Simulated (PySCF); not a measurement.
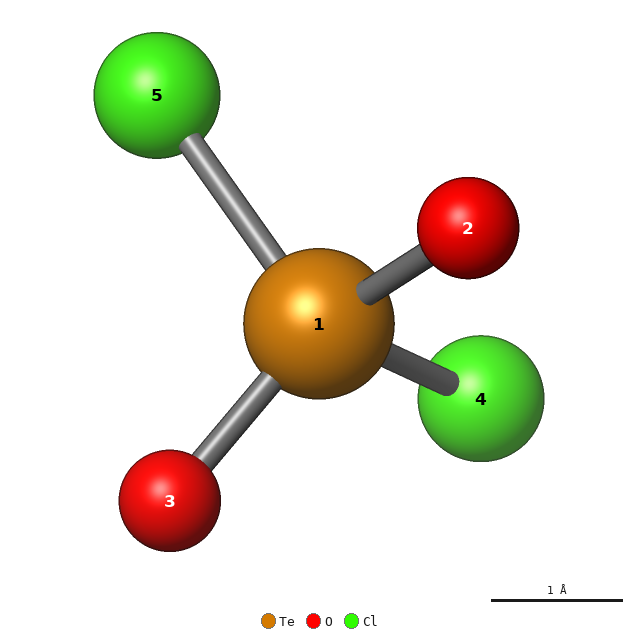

The atoms are numbered. The computed structure is the end point of a PBE0/def2-SVP with core potentials optimisation.

List the bonds and their lengths.

| bond | length (Å) |
| --- | --- |
| Te1–O2 | 1.799 |
| Te1–O3 | 1.799 |
| Te1–Cl4 | 2.341 |
| Te1–Cl5 | 2.341 |

Cost: the run behind this (5 atoms in its input) took 26 s on 4 threads (processor not recorded).
